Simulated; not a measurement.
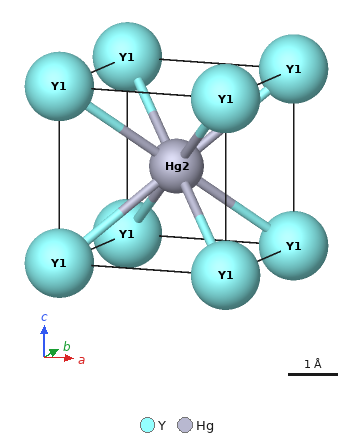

*The structure (ball-and-stick view of the cell of the calculation, seen slightly off an axis; atoms are numbered from 1 in the order of the input).*

Near neighbours in the crystal (not all of them lie inside the picture): Y has 8 Hg at 3.20 Å; Hg has 8 Y at 3.20 Å.

# Single-point calculation, with input and output: YHg

The run: single-point calculation of YHg (Pm-3m, 2 atoms in the cell). Method and program: DFT PBEsol, scalar-relativistic, plane waves, PAW, no spin polarisation.

Figures and captions count atoms from 1; the log counts them from 0 in places.

### The input
```yaml
crystal:
  lattice:
    - [3.6942343609, 0.0, 0.0]
    - [0.0, 3.6942343609, 0.0]
    - [0.0, 0.0, 3.6942343609]
  atoms:
    - { symbol: "Y", position: [0.0, 0.0, 0.0] }
    - { symbol: Hg, position: [0.5, 0.5, 0.5] }
basis:
  ecutwfc: 420
  ecutrho_ratio: 4
kpoints:
  mp_grid: { grid: [10, 10, 10] }
hamiltonian:
  xc: pbesol
scf:
  occupations: { method: gaussian, width: 0.05 }
output:
  forces: true
  stress: true
  eigenvalues: true
```

Run on 8 threads of Intel Xeon (Granite Rapids), 32 GiB of memory available, shared host.

Launched with:
```bash
dft run input.yaml --threads 8 --pin off --max-ram 15360MiB --backend cpu --events-out ev --progress --plain --runs-dir out
```

### Output
```
Engine: dft, x86_64-unknown-linux-gnu
Pseudopotentials: kind: paw
Pseudopotential: Y, paw, valence charge 11, recommended cutoff 420 eV (normal), Y.paw
Pseudopotential: Hg, paw, valence charge 20, recommended cutoff 420 eV (normal), Hg.paw
Functional definition: PBEsol
  exchange = pbesol_x
  correlation = pbesol_c
Crystal: 2 atoms, lattice volume = 50.417 Å³
Basis set: ecut = 420 eV, 1021 PW (Γ), exchange–correlation on 50×50×50 points (8 copies of the dense FFT grid, shifted against one another)
Bands: 20, of which v1, the nominal top of the filled ones, is band 16 counted from 1 (15 counted from 0)
Symmetry: 48 space group operations
Space group: Pm-3m (ITA 221), of the structure as read, at distance tolerance 3.7e-5 Å
k-points: 56 of 1000
Non-local potential: Y, projectors of the file, l = 0: 3, l = 1: 2, l = 2: 2, l = 3: 1
Non-local potential: Hg, projectors of the file, l = 0: 3, l = 1: 2, l = 2: 2, l = 3: 1
PAW form: soft (Blöchl's): semilocal exchange-correlation on the pseudo side does not see the compensation charge
PAW frozen core: Y, regenerated for the run's functional, and the local potential with it (the file was generated under x = pbe(κ = 0.804, μ = 0.2195149727645171), c = pbe(β = 0.06672455060314922))
PAW frozen core: Hg, regenerated for the run's functional, and the local potential with it (the file was generated under x = pbe(κ = 0.804, μ = 0.2195149727645171), c = pbe(β = 0.06672455060314922))
PAW one-centre angular grid: Y, 590 points (default); XC on 64 Gauss nodes
PAW one-centre angular grid: Hg, 590 points (default); XC on 64 Gauss nodes
Initial density: superposition of atomic densities (neutral atoms: chi_scale 0, normalization atom), corrected by the library's trained network
Initial wavefunctions: pseudopotential atomic-orbital guess
Functional: x = pbesol(κ = 0.804, μ = 0.12345679012345678), c = pbesol(β = 0.046)
SCF iter   1: F=—  HF=-17464.300835 eV  |F-HF|=—  |Δ(HF+E_count)|=         —  Δρ=3.58e-3  dr2=6.54e-3  ethr=1.77e-3  ⟨swp⟩=5.8  Hψ=4574  notcnv=0
preconditioner: auto → Kerker (q_TF=auto, 2.516 Å⁻¹)  [metal: Δε(μ)=0.009 eV  Ē_g=13.119 eV  σ=0.050 eV  W_gap=0.10  n_scr=18 (ndim 8)  ℏωp=24.0 eV  f_vac=0.000  D(μ)=2.17/eV (n_scr^D=18)]
SCF iter   2: F=—  HF=-17464.300137 eV  |F-HF|=—  |Δ(HF+E_count)|=   6.98e-4  Δρ=1.79e-3  dr2=1.78e-3  ethr=2.11e-5  ⟨swp⟩=2.1  Hψ=1885  notcnv=0
SCF iter   3: F=—  HF=-17464.299494 eV  |F-HF|=—  |Δ(HF+E_count)|=   6.43e-4  Δρ=4.49e-4  dr2=1.37e-4  ethr=5.76e-6  ⟨swp⟩=2.3  Hψ=1587  notcnv=0
SCF iter   4: F=—  HF=-17464.299455 eV  |F-HF|=—  |Δ(HF+E_count)|=   3.88e-5  Δρ=9.02e-5  dr2=2.50e-6  ethr=4.43e-7  ⟨swp⟩=2.4  Hψ=1654  notcnv=0
SCF iter   5: F=—  HF=-17464.299460 eV  |F-HF|=—  |Δ(HF+E_count)|=   4.32e-6  Δρ=1.53e-5  dr2=1.21e-7  ethr=8.07e-9  ⟨swp⟩=2.3  Hψ=1436  notcnv=0
SCF iter   6: F=-17464.299460 eV  HF=-17464.299460 eV  |F-HF|=1.03e-9  |Δ(HF+E_count)|=   5.97e-9  Δρ=3.69e-6  dr2=4.60e-9  ethr=3.23e-10  ⟨swp⟩=4.6  Hψ=3711  notcnv=0
SCF 1 converged in 6 iterations: F = -17464.299460 eV  dr2 = 4.60e-9
  greatest PAW one-centre occupation: 1.000 electrons in one spin orbital (limit 2), on the Hg atom at site 1 (counted from 0), in its partial waves of l = 0
```

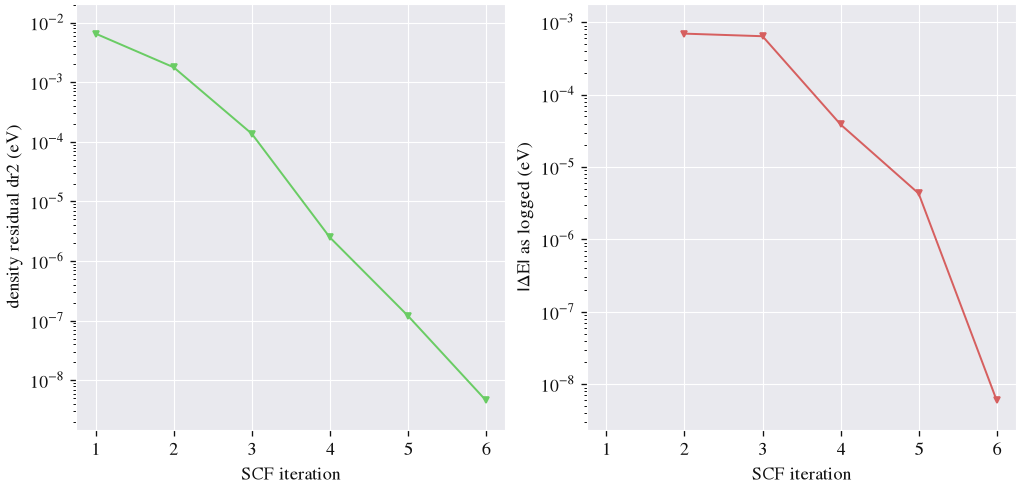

*Convergence of the self-consistent field: density residual dr2 and size of the energy change against the SCF iteration.*

The residual falls at every step.

```
SCF converged after 6 iterations
Free energy (F): -17464.299460 eV
Harris-Foulkes:  -17464.299460 eV  (|F-HF|=1.03e-9)
Internal energy: -17464.296614 eV  (E = F + TS)
E sigma→0 (E₀):  -17464.298037 eV
Entropy (-TS):   -0.002845 eV (-1.423 meV/atom)
Fermi energy:    13.597408 eV
--- Per-component energies (eV) ---
  E_band       = -504.708546
  E_kinetic    = 908.661321
  E_local      = -3349.249898  (includes V_loc(G=0)·N_el)
  E_nonlocal   = 124.226886
  E_hartree    = 1384.610454
  E_xc         = -392.197098
  E_vxc        = -461.911815  (∫ρ·V_xc dr)
  E_paw        = -12572.163207  (= ΣΔE_a)
  E_vpaw       = -495.653964  (= ΣTr[D̂ρ^β])
  E_aug_tail   = 0.000883  (compensation charges beyond the density's cutoff)
  E_ewald      = -3568.663379
  E_core_change = 0.477424  (= ΣΔE_core)
  E_smearing   = -0.002845  (= −TS)
  E_closure    = 0.000000  (closes the sum)
  Σ components = -17464.299460   (vs F -17464.299460, Δ=0.00e0)
--- Forces (eV/Å), atoms counted from 1 ---
  atom   1  Y     -0.00000000     0.00000000    -0.00000000
  atom   2  Hg     0.00000000     0.00000000    -0.00000000
  max |Σ_I F_I| component: 2.01e-28 eV/Å
--- Stress (GPa, compression-positive) ---
       -1.605469       0.000000       0.000000
        0.000000      -1.605469      -0.000000
        0.000000       0.000000      -1.605469
  P = ⅓ Tr σ = -1.6055 GPa (-16.055 kbar)
--- Band table (eV; the first three rows and the last of 56) ---
  k-point 0: bands = ["-101.8694", "-50.2193", "-50.2193", "-50.2193", "-29.5246", "-9.4308", "-9.4308", "-9.4308", "5.6445", "5.8858", "5.8858", "6.4570", "6.4570", "6.4570", "13.8333", "13.8333", "17.3545", "17.3545", "17.3545", "17.9763"]
  k-point 1: bands = ["-101.8694", "-50.2195", "-50.2193", "-50.2193", "-29.5231", "-9.4558", "-9.4291", "-9.4291", "5.7793", "5.9002", "5.9429", "6.4461", "6.4461", "6.4629", "13.7757", "13.8108", "16.5975", "16.5975", "17.3296", "17.3434"]
  k-point 2: bands = ["-101.8694", "-50.2202", "-50.2193", "-50.2193", "-29.5191", "-9.5205", "-9.4248", "-9.4248", "5.9383", "5.9863", "6.2869", "6.4178", "6.4178", "6.4784", "13.3050", "13.7508", "15.7675", "15.7675", "16.7260", "17.2648"]
  k-point 55: bands = ["-101.8693", "-50.2214", "-50.2214", "-50.2214", "-29.4790", "-9.6188", "-9.6188", "-9.6188", "6.1354", "6.1354", "6.1354", "6.8712", "6.8712", "11.6126", "11.6126", "11.6126", "11.6663", "18.4216", "18.4216", "18.9016"]
```

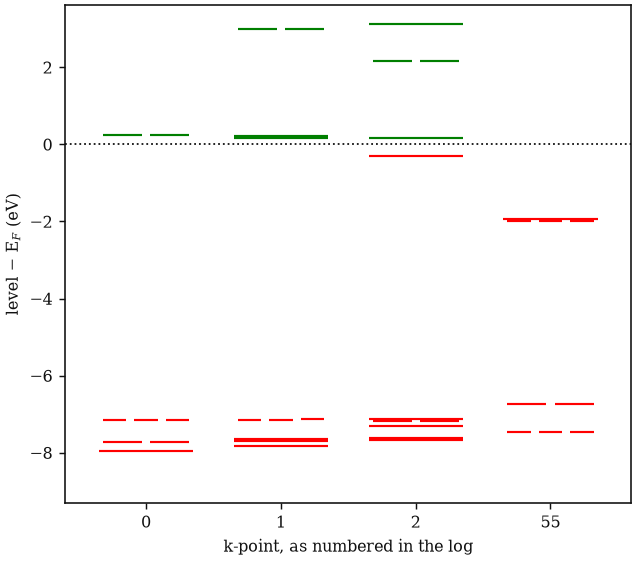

*Kohn–Sham levels near the Fermi level (dotted) at the few k-points that the log prints; levels within 0.02 eV of each other stand side by side.*

The system is metallic on the full mesh.

### Key numbers

| quantity | value |
| --- | --- |
| outcome | converged |
| space group (tolerance 0.01 Å) | Pm-3m (221) |
| electrons treated | 31 |
| free energy | −17464.2995 eV |
| Fermi energy | 13.597 eV |
| gap on the k-point mesh | none (metallic) |
| pressure | −1.61 GPa |
| largest force (length of the vector) | under 0.001 eV/Å |
| peak memory | 0.46 GiB |

### Remarks

Spin–orbit coupling is left out, which matters for Hg.

The PBEsol single point behind this (2 atoms in its input) took 0.38 s on 8 threads of Intel Xeon 6975P-C (Granite Rapids). The machine was shared, so the time is rough. The program was a development build.
